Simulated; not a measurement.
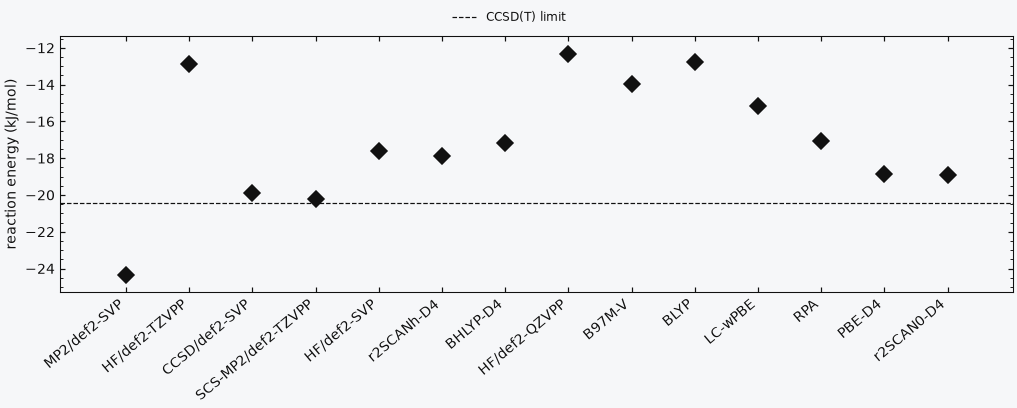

Electronic reaction energy of CHCl₂F (FC(Cl)Cl) + H₂O (O) → CH₂Cl₂O (OC(Cl)Cl) + HF (F) (SMILES in brackets) at several levels (functionals in def2-TZVPP unless a basis is named), isolated molecules at PBE0-D4 triple-zeta geometries, minima by their frequencies, no zero-point or thermal terms. The line is frozen-core CCSD(T) at the basis limit (MP2 extrapolated from triple and quadruple zeta, plus CCSD(T) less MP2 in a smaller set). RPA holds a correlation term that converges slowly with the basis, so part of the distance to the limit is basis error. No dispersion term is added to BLYP and LC-wPBE. The distance of MP2/def2-SVP, CCSD/def2-SVP, SCS-MP2/def2-TZVPP and HF/def2-SVP to the limit includes basis error.

What range do the values span, the line included?

Answer. From −24.3 kJ/mol (MP2/def2-SVP) to −12.3 kJ/mol (HF/def2-QZVPP).

Which level comes closest to the line (CCSD(T) limit), and which misses most?

Answer. Closest SCS-MP2/def2-TZVPP (−20.2 kJ/mol), against −20.4 kJ/mol; farthest HF/def2-QZVPP (−12.3 kJ/mol).
